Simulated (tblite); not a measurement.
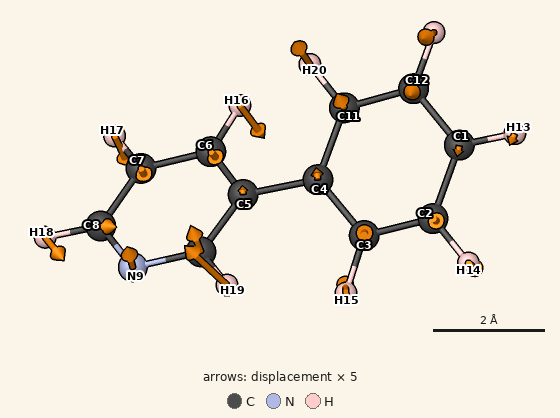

A relaxation of C11H9N. The starting structure is drawn; orange arrows show the displacements, 5 times their true length. The two geometries are superimposed by the best rigid fit.

A ball-and-stick model, seen from a free direction.

The calculation used tblite 0.8.0, GFN2-xTB geometry optimisation, gas phase. 

Which element moves most?

Answer. Hydrogen: up to 0.27 Å, against 0.14 Å for carbon.

Describe the change and its energy.

Answer. The atom that moves furthest after the best rigid fit is an H atom (0.27 Å). By element the largest moves are H 0.27 Å, C 0.14 Å, N 0.13 Å. Near-neighbour distances that change, for instance: C–N 1.366 → 1.322 Å, C–C 1.416 → 1.385 Å, C–C 1.365 → 1.382 Å, C–N 1.336 → 1.319 Å. Among the angles between lasting bonds that change: N–C–H 121.9° → 115.6°, C–C–N 117.2° → 123.0°, N–C–H 120.8° → 115.5°. The energy falls by 6.69 kcal/mol in 69 geometry steps. The run took 17 s on 2 threads of Intel(R) Xeon(R) Processor @ 2.50GHz (shared host).
